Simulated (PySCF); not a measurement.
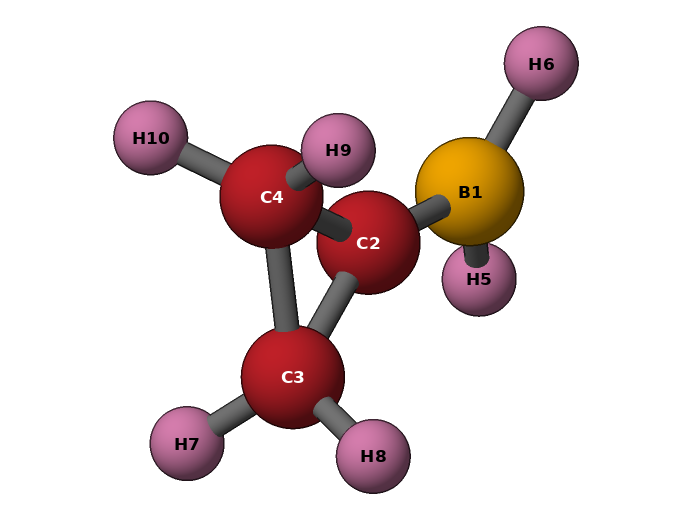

The questions are on Mulliken spin populations. Charge 0, doublet. The geometry was computed by an optimisation with GFN2-xTB. No frequency run is at hand to confirm it as a minimum. Level of theory: UKS B3LYP, pcH-1 on B C H, non-relativistic (PySCF 2.14.0).

Which atom carries the largest spin population?

C2 (0.76 e).

Which atom has the lowest spin population?

C3, C4 (−0.05 e); a negative value comes from spin polarisation.

Give the Mulliken spin populations atom by atom.

```csv
atom,value (e)
B1,0.22
C2,0.76
C3,−0.05
C4,−0.05
H5,0.00
H6,0.00
H7,0.03
H8,0.02
H9,0.03
H10,0.02
```

Mulliken values depend strongly on the basis set. The geometry is semi-empirical. Around B such bond lengths and angles can be off by a tenth of an ångström or more and by several degrees, and values that hang on the shape move with them.

Cost: the PySCF run behind this (10 atoms in its input) took 13 s of wall time on one thread of Arm Neoverse V1, with a peak memory of 0.57 GiB. The host was shared with other jobs, which can slow a run.
